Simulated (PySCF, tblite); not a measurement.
# C₄H₇NSeSi+ (doublet): geometry, infrared bands and EPR parameters

What infrared bands and EPR parameters should C₄H₇NSeSi+ (doublet) (`[SiH3]CC1=N[Se][CH][CH+]1`) show?

Computed with tblite 0.8.0 and PySCF 2.14.0, with density-fitted response routines of our own, on a single molecule in the gas phase. Atoms are numbered from 0 throughout.

## 1. The starting structure

14 atoms, charge 1, multiplicity 2; geometry from: force field or distance geometry start.

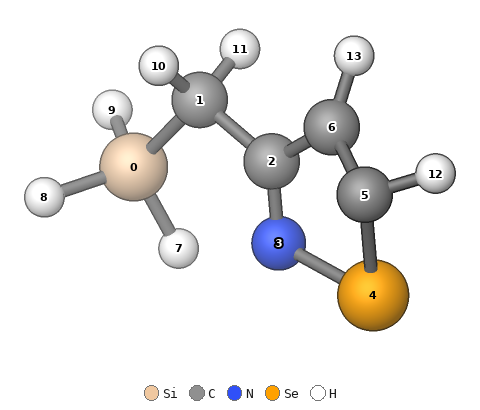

As it starts; silicon light orange, carbon grey, nitrogen blue, selenium orange, hydrogen white, atoms numbered.

## 2. Geometry optimisation with GFN2-xTB

Job settings and geometry (Å):

```
{"job": {"kind": "relax", "xc": "GFN2-xTB", "basis": "xTB"}, "charge": 1, "multiplicity": 2}
Si    -2.269400    -0.477800     0.042800
C     -0.896800     0.736400     0.047200
C      0.449500    -0.016300    -0.017200
N      0.446000    -1.277700    -0.118000
Se     2.261800    -1.818200    -0.171200
C      2.825900    -0.065700     0.550800
C      1.677600     0.677800    -0.017800
H     -1.944400    -1.780600    -0.522500
H     -2.832000    -0.745900     1.386300
H     -3.398400     0.067400    -0.750400
H     -0.910100     1.422400     0.892800
H     -0.940300     1.311500    -0.903600
H      3.716000     0.263600    -0.037400
H      1.813900     1.702700    -0.404000
```

Launch:

```sh
$ OMP_NUM_THREADS=1 python probes_run.py task.json out
```

The driver reads the jobs from task.json and runs them one after another.

Output:

```text
step      E/eV     max force
  0    -527.33966    5.893
  1    -528.14168    3.701
  2    -528.64089    2.852
  3    -529.03213    1.784
  4    -529.20611    1.236
  5    -529.29790    1.070
  6    -529.36308    0.630
  7    -529.39189    0.541
  8    -529.43000    0.580
  9    -529.46250    0.590
 10    -529.48486    0.389
 11    -529.49535    0.288
 12    -529.50206    0.231
 13    -529.50848    0.194
 14    -529.51403    0.199
 15    -529.51857    0.216
 16    -529.52298    0.217
 17    -529.52744    0.185
 18    -529.53129    0.148
 19    -529.53395    0.118
 20    -529.53584    0.098
 21    -529.53786    0.128
 22    -529.54032    0.139
 23    -529.54304    0.139
 24    -529.54602    0.155
 25    -529.54961    0.141
 26    -529.55426    0.238
 27    -529.56051    0.270
 28    -529.56888    0.244
 29    -529.57999    0.300
 30    -529.59555    0.386
 31    -529.61764    0.521
 32    -529.64452    0.594
 33    -529.66905    0.437
 34    -529.68456    0.447
 35    -529.68091    0.690
 36    -529.71118    0.346
 37    -529.71923    0.214
 38    -529.73211    0.195
 39    -529.73761    0.254
 40    -529.74376    0.194
 41    -529.75412    0.229
 42    -529.76536    0.330
 43    -529.78108    0.331
 44    -529.79483    0.332
 45    -529.80699    0.348
 46    -529.81742    0.552
 47    -529.83329    0.458
 48    -529.86369    0.356
 49    -529.88436    0.313
 50    -529.89885    0.307
 51    -529.90804    0.317
 52    -529.91066    0.497
 53    -529.91915    0.336
 54    -529.92360    0.427
 55    -529.92815    0.208
 56    -529.93148    0.100
 57    -529.93325    0.103
 58    -529.93529    0.109
 59    -529.93873    0.124
 60    -529.94207    0.153
 61    -529.94601    0.163
 62    -529.94952    0.136
 63    -529.95257    0.118
 64    -529.95507    0.138
 65    -529.95723    0.152
 66    -529.95926    0.124
 67    -529.96126    0.098
 68    -529.96266    0.133
 69    -529.96397    0.185
 70    -529.96500    0.105
 71    -529.96601    0.063
 72    -529.96634    0.046
 73    -529.96675    0.040
 74    -529.96703    0.040
 75    -529.96733    0.048
 76    -529.96762    0.045
 77    -529.96793    0.049
 78    -529.96835    0.060
 79    -529.96896    0.067
 80    -529.96973    0.074
 81    -529.97049    0.075
 82    -529.97112    0.069
 83    -529.97178    0.070
 84    -529.97270    0.077
 85    -529.97391    0.089
 86    -529.97511    0.082
 87    -529.97597    0.059
 88    -529.97649    0.049
 89    -529.97695    0.058
 90    -529.97748    0.052
 91    -529.97810    0.071
 92    -529.97875    0.062
 93    -529.97951    0.067
 94    -529.98019    0.061
 95    -529.98080    0.052
 96    -529.98131    0.067
 97    -529.98177    0.058
 98    -529.98220    0.057
 99    -529.98252    0.034
100    -529.98268    0.023
101    -529.98277    0.024
102    -529.98288    0.032
103    -529.98307    0.047
104    -529.98335    0.052
105    -529.98366    0.046
106    -529.98391    0.040
107    -529.98411    0.041
108    -529.98437    0.050
109    -529.98487    0.059
110    -529.98562    0.060
111    -529.98641    0.077
112    -529.98696    0.069
113    -529.98734    0.051
114    -529.98764    0.042
115    -529.98795    0.043
116    -529.98826    0.041
117    -529.98847    0.032
118    -529.98860    0.022
119    -529.98868    0.021
120    -529.98876    0.027
121    -529.98889    0.024
122    -529.98905    0.021
123    -529.98915    0.012
124    -529.98918    0.015
125    -529.98919    0.009
```

Step by step: (not every step is listed)

| step | energy from step 0 (eV) | largest force (eV/Å) |
| --- | --- | --- |
| 0 | 0.0000 | 5.8933 |
| 1 | -0.8020 | 3.7007 |
| 2 | -1.3012 | 2.8521 |
| 3 | -1.6925 | 1.7840 |
| 4 | -1.8664 | 1.2356 |
| 5 | -1.9582 | 1.0699 |
| 6 | -2.0234 | 0.6297 |
| 7 | -2.0522 | 0.5415 |
| 8 | -2.0903 | 0.5800 |
| 19 | -2.1943 | 0.1179 |
| 30 | -2.2559 | 0.3864 |
| 41 | -2.4145 | 0.2286 |
| 52 | -2.5710 | 0.4974 |
| 63 | -2.6129 | 0.1180 |
| 74 | -2.6274 | 0.0400 |
| 85 | -2.6343 | 0.0892 |
| 96 | -2.6417 | 0.0667 |
| 107 | -2.6445 | 0.0406 |
| 118 | -2.6489 | 0.0220 |
| 120 | -2.6491 | 0.0273 |
| 121 | -2.6492 | 0.0239 |
| 122 | -2.6494 | 0.0214 |
| 123 | -2.6495 | 0.0116 |
| 124 | -2.6495 | 0.0150 |
| 125 | -2.6495 | 0.0086 |

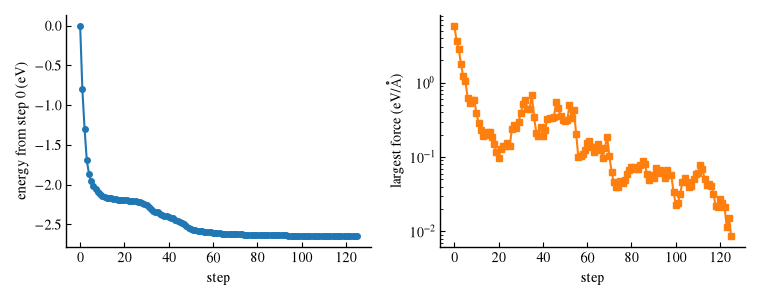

Energy and largest force along the relaxation.

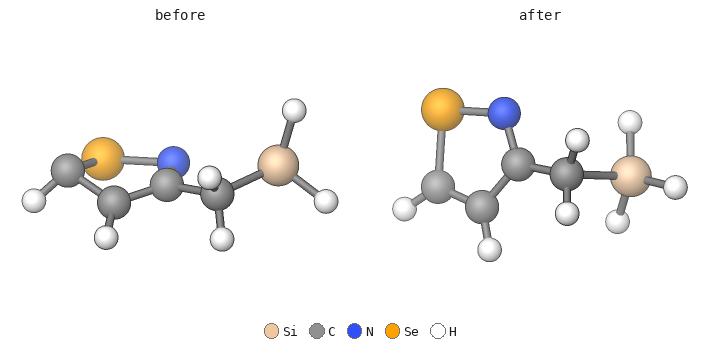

The geometry before (left) and after (right).

Close pairs (by a distance rule), those that changed most:

| bond | before (Å) | after (Å) | change (Å) |
| --- | --- | --- | --- |
| Si0–C1 | 1.833 | 2.035 | +0.203 |
| N3–Se4 | 1.895 | 1.731 | -0.164 |
| C5–C6 | 1.481 | 1.347 | -0.135 |
| C1–C2 | 1.544 | 1.428 | -0.116 |
| Se4–C5 | 1.978 | 1.886 | -0.092 |
| C2–N3 | 1.265 | 1.328 | +0.063 |
| C5–H12 | 1.117 | 1.074 | -0.043 |
| C2–C6 | 1.411 | 1.447 | +0.036 |

The end geometry stands in the next job.

## 3. Harmonic vibrations with GFN2-xTB

Job settings and geometry (Å):

```
{"job": {"kind": "ir", "xc": "GFN2-xTB", "basis": "xTB"}, "charge": 1, "multiplicity": 2}
Si    -2.163806    -0.460521    -0.426774
C     -0.853710     0.814094     0.468709
C      0.420631     0.169553     0.481649
N      0.722910    -0.683395     1.454161
Se     2.333400    -1.306680     1.334549
C      2.573802    -0.311986    -0.249485
C      1.443790     0.367983    -0.522241
H     -1.612868    -0.650488    -1.768416
H     -2.128222    -1.654158     0.408953
H     -3.371398     0.357417    -0.370910
H     -1.278452     0.935928     1.459379
H     -0.882294     1.724495    -0.118918
H      3.489372    -0.328371    -0.810524
H      1.306167     1.025656    -1.362299
```

Output:

```text
mode    cm-1     km/mol
  1      62.5      1.92
  2      83.5      2.67
  3     114.0      0.25
  4     205.6     18.64
  5     311.4      4.86
  6     370.2      3.07
  7     427.3      3.51
  8     472.0     61.93
  9     479.9     32.63
 10     494.7    101.28
 11     553.1     22.49
 12     627.2     25.35
 13     701.5    126.31
 14     705.2     34.67
 15     734.0    123.93
 16     742.3     45.98
 17     757.9    287.80
 18     779.4     52.81
 19     799.0     61.17
 20     843.9      8.57
 21     936.1      1.23
 22    1028.1      2.92
 23    1045.3     56.52
 24    1072.9    136.37
 25    1163.1      6.53
 26    1305.4     23.26
 27    1348.5      6.78
 28    1433.9      8.84
 29    1504.8      4.77
 30    2294.8    100.03
 31    2314.3    108.63
 32    2344.2    168.65
 33    3029.1     13.57
 34    3056.4      0.26
 35    3125.5      1.50
 36    3140.0      8.59
```

Which atoms move in the most intense modes:

| cm⁻¹ | km/mol | atoms |
| --- | --- | --- |
| 495 | 101.3 | H9 31 %, C1 25 %, Si0 16 %, H7 14 % |
| 702 | 126.3 | H9 50 %, H8 22 % |
| 734 | 123.9 | H7 42 %, H8 42 % |
| 758 | 287.8 | H9 34 %, H7 30 %, H8 22 % |
| 1073 | 136.4 | H10 49 %, C1 17 %, H11 14 % |
| 2295 | 100.0 | H7 87 % |
| 2314 | 108.6 | H9 82 % |
| 2344 | 168.7 | H8 90 % |

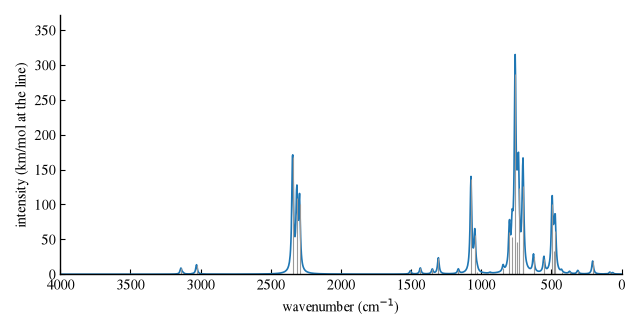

The infrared spectrum from these modes, unscaled. Lines are broadened to a width of 14 cm⁻¹ (Lorentzian).

## 4. g tensor and hyperfine couplings: B3LYP/def2-TZVP-core+pcH-1

The job, as its differences from that of step 3:

```diff
@@ -1,2 +1,2 @@
-{"job": {"kind": "ir", "xc": "GFN2-xTB", "basis": "xTB"}, "charge": 1, "multiplicity": 2}
+{"job": {"kind": "epr", "basis": "pcH-1"}, "charge": 1, "multiplicity": 2}
 Si    -2.163806    -0.460521    -0.426774
```

With the program's defaults for keys left out, this is: UKS B3LYP, def2-TZVP-core on Se, pcH-1 on C H N Si, non-relativistic, mean-field spin-orbit, GIAO.

Output:

```text
UKS, coarse grid
  cycle   1  E = -2902.06881324  |g| = 1.53e+00
  cycle   2  E = -2901.83868893  |g| = 1.06e+00
  cycle   3  E = -2901.86380421  |g| = 8.19e-01
  cycle   4  E = -2902.14480086  |g| = 2.67e-01
  cycle   5  E = -2902.17658947  |g| = 7.62e-02
  cycle   6  E = -2902.17878196  |g| = 3.96e-02
  cycle   7  E = -2902.17970861  |g| = 9.65e-03
  cycle   8  E = -2902.17974948  |g| = 2.90e-03
  cycle   9  E = -2902.17976263  |g| = 2.97e-03
  cycle  10  E = -2902.17977054  |g| = 1.45e-03
  cycle  11  E = -2902.17977663  |g| = 8.49e-04
UKS, final grid
  cycle   1  E = -2902.17981610  |g| = 9.67e-04
  cycle   2  E = -2902.17981464  |g| = 2.37e-03
  cycle   3  E = -2902.17981706  |g| = 3.38e-04
  cycle   4  E = -2902.17981717  |g| = 2.70e-04
  cycle   5  E = -2902.17981741  |g| = 1.24e-04
  cycle   6  E = -2902.17981743  |g| = 4.91e-05
  cycle   7  E = -2902.17981743  |g| = 1.86e-05
E = -2902.17981743 Eh   <S^2> = 0.7560 (exact 0.7500)
g shifts (ppm)      1          2          3
  rmc          -213       -213       -213
  gc            -21         58         35
  oz_so        -219      25297      37736
  total        -452      25146      37562
hyperfine (MHz)  atom isotope    a_iso     a_fc   dipolar eigenvalues
    0  29Si     -23.68     -23.68    -31.92     15.37     16.54
    1   13C       2.86       3.55    -15.96    -14.85     30.80
    2   13C       6.45       6.77    -14.80    -13.07     27.87
    3   14N       6.62       5.36     -6.43     -5.40     11.82
    4  77Se       2.58      15.37   -229.87   -213.82    443.68
    5   13C     -11.76     -11.15     -5.65      2.15      3.50
    6   13C       4.23       4.24     -8.24     -6.63     14.88
    7    1H       2.80       2.80     -2.43     -0.56      2.99
    8    1H       1.24       1.25     -2.65     -0.22      2.87
    9    1H      40.10      40.09     -2.56     -0.15      2.71
   10    1H      29.84      29.98     -6.21     -3.49      9.69
   11    1H      15.26      15.36     -7.01     -2.58      9.58
   12    1H       0.74       0.83     -1.75     -1.40      3.15
   13    1H      -7.49      -7.56     -4.07     -2.03      6.10
```

It took 4 min on 1 thread of Arm Neoverse V1, shared host; peak memory 1.3 GiB.

Principal g values 2.00187, 2.02747, 2.03988; g(iso) = 2.02307, against 2.00232 for a free electron.

Hyperfine couplings; where a row names several nuclei, a(iso) is their mean (it holds for fast rotation or exchange) and the dipolar term the largest among them:

| nuclei | isotope | a(iso) (MHz) | a(iso) (G, at g = 2.0023) | largest dipolar term (MHz) |
| --- | --- | --- | --- | --- |
| Si0 | 29Si | -23.7 | -8.5 | -31.9 |
| H10, H11 | 1H | 22.6 | 8.0 | 9.7 |
| H7, H8, H9 | 1H | 14.7 | 5.3 | 3.0 |
| C5 | 13C | -11.8 | -4.2 | -5.7 |
| H13 | 1H | -7.5 | -2.7 | 6.1 |
| N3 | 14N | 6.6 | 2.4 | 11.8 |
| C2 | 13C | 6.4 | 2.3 | 27.9 |
| C6 | 13C | 4.2 | 1.5 | 14.9 |
| C1 | 13C | 2.9 | 1.0 | 30.8 |
| Se4 | 77Se | 2.6 | 0.9 | 443.7 |
| H12 | 1H | 0.7 | 0.3 | 3.1 |

Mulliken spin populations:

Si0 0.09; C1 0.15; C2 0.13; N3 0.09; Se4 0.46; C5 -0.05; C6 0.09; H7 0.00; H8 0.00; H9 0.02; H10 0.01; H11 0.00; H12 0.00; H13 0.00

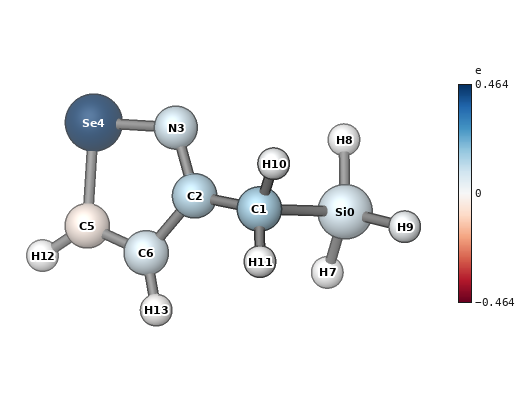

Mulliken spin populations, as colours on the atoms.

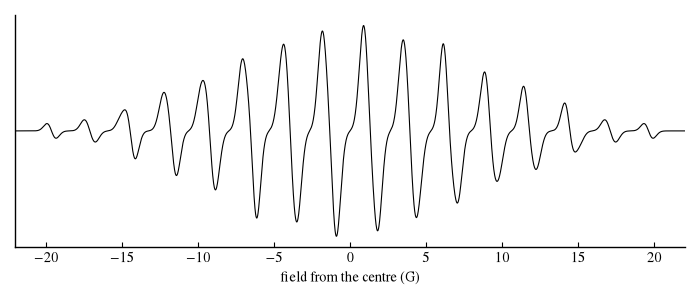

First-order isotropic spectrum (first derivative, main isotopes with spin only, couplings over 0.8 MHz, Gaussian width 0.3 G; couplings of the frozen geometry, rotation of groups not averaged beyond the rows shown).

Orbitals, density, ELF and potential are computed afterwards from the orbital file.

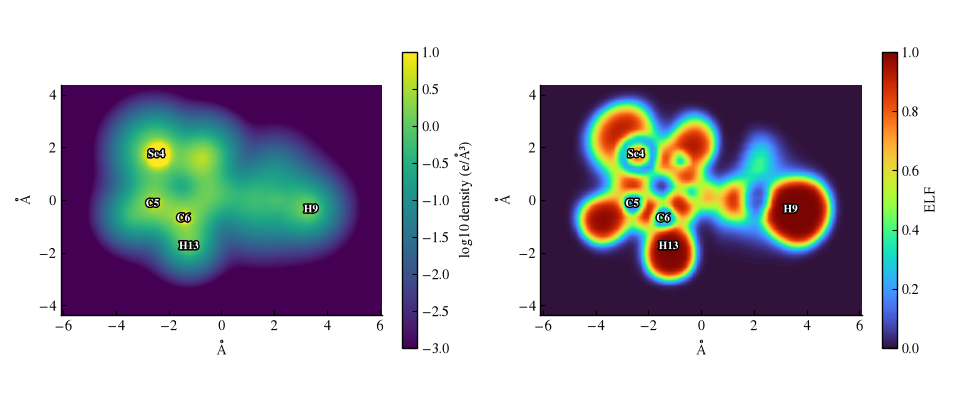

Density (left) and ELF (right) in a plane through or near 5 of the atoms.

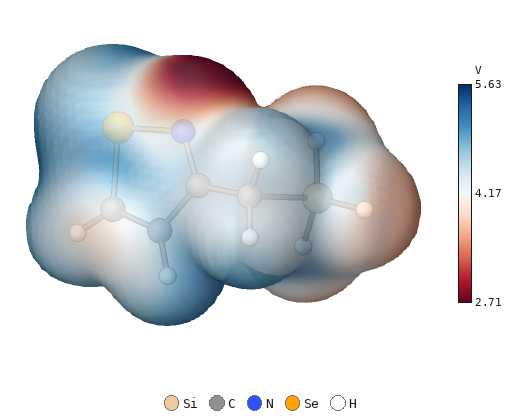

Electrostatic potential on the surface of density 0.002 e/bohr³; red is low, blue high. It runs from 2.71 V near N3 to 5.63 V near Se4.

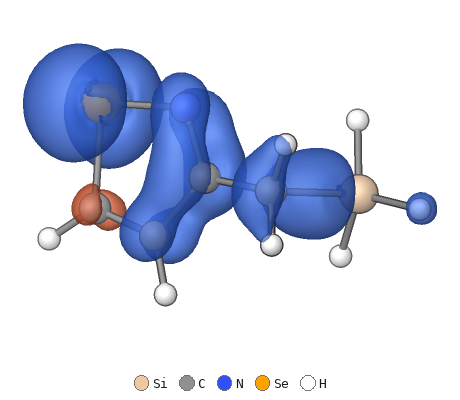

Spin density at ±0.02 e/Å³ (alpha excess blue, beta excess red).

## 5. Summary of results

```
                                 quantity                   value
strongest single infrared mode (GFN2-xTB)    758 cm⁻¹, 288 km/mol
             zero-point energy (GFN2-xTB)           57.8 kcal/mol
                           g(iso) (B3LYP)                 2.02307
                                     ⟨S²⟩      0.756 (exact 0.75)
       largest a(iso) (averaged by class)  29Si on Si0, -23.7 MHz
```

In words: The optimisation took 125 steps and gained 2.650 eV; among the close pairs (by a distance rule), Si0–C1 changed most, from 1.833 to 2.035 Å. No mode is imaginary among the 36: a minimum at this level. The strongest single mode, at 758 cm⁻¹, is spread over several atoms, H9, H7, H8 among them. Unscaled tight-binding wavenumbers are off by several per cent, some by more. Its intensities can rank the bands wrongly. Se4 carries the largest spin population, 0.46 e. The isotropic g lies 20.8 ppt above the free-electron value. The hyperfine terms hold no scalar relativity, which the heavier nuclei need.
